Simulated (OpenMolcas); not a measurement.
Single-point calculation, with input and output: H$_{2}$O$_{2}$ (part 1 of 2)

H$_{2}$O$_{2}$, computed with CASPT2/def2-TZVPP (OpenMolcas 26.06).

The geometry comes from this level: PBE0-D4/def2-TZVP.

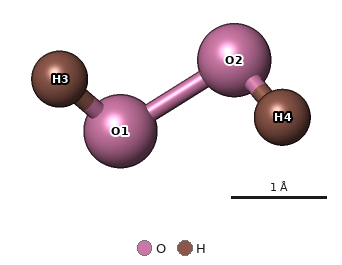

The input geometry (ball-and-stick view, seen on its broad side; atoms are numbered from 1 in the order of the input). Bond lengths as drawn: H–O 0.96 Å and O–O 1.43 Å.

Input
```
>>> EXPORT MOLCAS_PRINT=2
&gateway
baslib=$CurrDir
basisset
O.def2-TZVPP....
O1 -0.486800 -0.581100 0.030600 angstrom
O2 0.048300 0.728400 0.206900 angstrom
End of Basis
basisset
H.def2-TZVPP....
H3 0.186400 -1.117000 0.467400 angstrom
H4 0.252100 0.969800 -0.704900 angstrom
End of Basis
&seward
&rasscf
fileorb=$CurrDir/step2.RasOrb
spin=1
nactel=14 0 0
inactive=2
ras2=10
orblisting=Few
orbappear=Compact
&caspt2
ipea=0
imaginary=0.1
frozen=2
```

Launched with:
```bash
export MOLCAS_MEM=1860
pymolcas step4.inp > step4.log
```

Log
```
--- Start Module: gateway ---

                                              &GATEWAY

                       available to each process: 1.9 GB of memory, 1 thread

 Basis Set     1 Label: O.DEF2-TZVPP....
 Basis set is read from library:.
 basistype.tbl is not found

 Basis Set     2 Label: H.DEF2-TZVPP....
 Basis set is read from library:.
 basistype.tbl is not found

++    Symmetry information:
      ---------------------

                    Character Table for C1

                             E
                    a        1  x, y, xy, Rz, z, xz, Ry, yz, Rx, I
--

++    Basis set information:
      ----------------------

      Basis set label: O.DEF2-TZVPP.........

      Electronic valence basis set:
      ------------------
      Associated Effective Charge   8.000000 au
      Associated Actual Charge      8.000000 au
      Nuclear Model: Point charge

      Shell  nPrim  nBasis  Cartesian Spherical Contaminant
         s      11       5        X
         p       6       3        X
         d       2       2                 X
         f       1       1                 X

      Basis set label: H.DEF2-TZVPP.........

      Electronic valence basis set:
      ------------------
      Associated Effective Charge   1.000000 au
      Associated Actual Charge      1.000000 au
      Nuclear Model: Point charge

      Shell  nPrim  nBasis  Cartesian Spherical Contaminant
         s       5       3        X
         p       2       2        X
         d       1       1                 X
--

++    Molecular structure info:
      -------------------------

                    ************************************************
                    **** Cartesian Coordinates / bohr, angstrom ****
                    ************************************************

     Center  Label                x              y              z                     x              y              z
        1      O1              -0.919919      -1.098120       0.057826             -0.486800      -0.581100       0.030600
        2      O2               0.091274       1.376477       0.390984              0.048300       0.728400       0.206900
        3      H3               0.352245      -2.110824       0.883258              0.186400      -1.117000       0.467400
        4      H4               0.476400       1.832656      -1.332068              0.252100       0.969800      -0.704900

                    ***************************************
                    *    InterNuclear Distances / bohr    *
                    ***************************************

               1 O1            2 O2            3 H3            4 H4
    1 O1       0.000000
    2 O2       2.693906        0.000000
    3 H3       1.823543        3.531530        0.000000
    4 H4       3.531425        1.823549        4.524834        0.000000

                    *******************************************
                    *    InterNuclear Distances / angstrom    *
                    *******************************************

               1 O1            2 O2            3 H3            4 H4
    1 O1       0.000000
    2 O2       1.425554        0.000000
    3 H3       0.964977        1.868805        0.000000
    4 H4       1.868749        0.964981        2.394439        0.000000

                    **************************************
                    *    Valence Bond Angles / degree    *
                    **************************************
                          Atom centers                 Phi
                      2 O2       1 O1       3 H3       101.09
                      1 O1       2 O2       4 H4       101.08

           ***************************************************************
           *              Valence Dihedral Angles / degree               *
           ***************************************************************
                    Atom centers                       Phi1     Phi2     Theta
           3 H3       1 O1       2 O2       4 H4        101.09   101.08   113.39
--

            Nuclear Potential Energy             37.28311876 au

--- Stop Module: gateway /rc=_RC_ALL_IS_WELL_ ---

--- Start Module: seward ---

                                              &SEWARD

                       available to each process: 1.9 GB of memory, 1 thread

               SEWARD will generate:
                  Multipole Moment integrals up to order  2
                  Kinetic Energy integrals
                  Nuclear Attraction integrals (point charge)
                  One-Electron Hamiltonian integrals
                  Velocity integrals
                  Orbital angular momentum around ( -0.3652   0.1227   0.1978 )
                  Velocity quadrupole around ( -0.3652   0.1227   0.1978 )
                  Two-Electron Repulsion integrals

                   Integrals are discarded if absolute value <: 1.00E-14
                   Integral cutoff threshold is set to       <: 1.00E-16

            Nuclear Potential Energy             37.28311876 au

      Basis set specifications :
      Symmetry species         a
      Basis functions           90

--- Stop Module: seward /rc=_RC_ALL_IS_WELL_ ---
--- Module seward spent 2 seconds ---

--- Start Module: rasscf ---

                                              &RASSCF

                       available to each process: 1.9 GB of memory, 1 thread

      Header of the ONEINT file:
      --------------------------

      OrdInt status: non-squared

      Cartesian coordinates in angstrom:
      -----------------------------------------------------
      No.  Label        X            Y            Z
      -----------------------------------------------------
       1   O1        -0.48680000  -0.58110000   0.03060000
       2   O2         0.04830000   0.72840000   0.20690000
       3   H3         0.18640000  -1.11700000   0.46740000
       4   H4         0.25210000   0.96980000  -0.70490000
      -----------------------------------------------------
      Nuclear repulsion energy =   37.28311876

++    Wave function specifications:
      -----------------------------

      Number of closed shell electrons           4
      Number of electrons in active shells      14
      Max number of holes in RAS1 space          0
      Max nr of electrons in RAS3 space          0
      Number of inactive orbitals                2
      Number of active orbitals                 10
      Number of secondary orbitals              78
      Spin quantum number                      0.0
      State symmetry                             1
--

++    Orbital specifications:
      -----------------------

      Symmetry species                           1
                                                 a
      Frozen orbitals                            0
      Inactive orbitals                          2
      Active orbitals                           10
      RAS1 orbitals                              0
      RAS2 orbitals                             10
      RAS3 orbitals                              0
      Secondary orbitals                        78
      Deleted orbitals                           0
      Number of basis functions                 90
--

++    CI expansion specifications:
      ----------------------------

      Number of CSFs                          4950
      Number of spin combinations             7260
      Number of determinants                 14400
      Number of root(s) required                 1
      Root chosen for geometry opt.              1
      CI root used                               1

      highest root included in the CI            1
      max. size of the explicit Hamiltonian    200
--

++    Optimization specifications:
      ----------------------------

      RASSCF algorithm: Conventional
      Maximum number of macro iterations       200
      Maximum number of SX iterations          100
      Threshold for RASSCF energy            1.000E-08
      Threshold for max MO rotation          1.000E-01
      Threshold for max BLB element          1.000E-04
      Level shift parameter                  5.000E-01
      Make Quasi-Newton update
--

      The MO-coefficients are taken from the file:
      step2.RasOrb
      Title: RASSCF average (pseudo-natural) orbitals

      Total molecular charge    0.00

      ************************************************************************************************************************
      *                                            Wave function control section                                             *
      ************************************************************************************************************************

                                         RASSCF iterations: Energy and convergence statistics
                                         ----------------------------------------------------

          iter iter root      energy       change     param      element    value   shift minimum  type update hh:mm:ss
 Nr of preliminary CI iterations:   5
        1   1    6    1  -150.95195679    0.00E+00  -1.43E-04    2  10 1  3.87E-04*  0.00   0.00    SX    NO    0:00:01
        2   1    5    1  -150.95195685   -5.47E-08*  3.72E-05    3  40 1 -1.92E-05   0.00   0.00    SX    NO    0:00:00
        3   1    4    1  -150.95195685   -2.61E-09   1.20E-05    3  13 1  4.51E-06   0.00   0.00    SX    NO    0:00:00
        4   6    6    1  -150.95195883   -1.98E-06*  1.03E-04    2  10 1 -3.16E-04*  0.00   0.00    SX    NO    0:00:00
        5   3    5    1  -150.95195886   -3.46E-08* -5.88E-05    2  10 1 -4.77E-05   0.00   1.43    QN   YES    0:00:00
        6   3    5    1  -150.95195887   -5.62E-09  -2.77E-05    2  10 1  1.66E-05   0.00   1.13    QN   YES    0:00:00
      Convergence after  6 iterations
        7   1    5    1  -150.95195887   -3.90E-10  -2.77E-05    2  10 1  1.17E-05   0.00   1.13    QN   YES    0:00:00

      ************************************************************************************************************************
                                                      Wave function printout:
                       occupation of active orbitals, and spin coupling of open shells (u,d: Spin up or down)
      ************************************************************************************************************************

      Note: transformation to natural orbitals
      has been made, which may change the order of the CSFs.

      printout of CI-coefficients larger than  0.05 for root  1
      energy=    -150.951959
      conf/sym  1111111111     Coeff  Weight
             1  2222222000   0.97221 0.94518
           456  2222022002  -0.15742 0.02478
           727  22ud222ud0  -0.09531 0.00908
           876  2202222200  -0.05177 0.00268

      Natural orbitals and occupation numbers for root  1
      sym 1:   1.998619   1.997533   1.975651   1.977241   1.941131   1.999268   1.998891   0.024363   0.024163   0.063141

      ************************************************************************************************************************
      *                                                    Final results                                                     *
      ************************************************************************************************************************

++    Final optimization conditions:
      ------------------------------
```

Time and hardware: the OpenMolcas run behind this (4 atoms in its input) took 18 s on one thread of Intel Xeon Platinum 8375C (Ice Lake). The host was shared, so the time is rough.
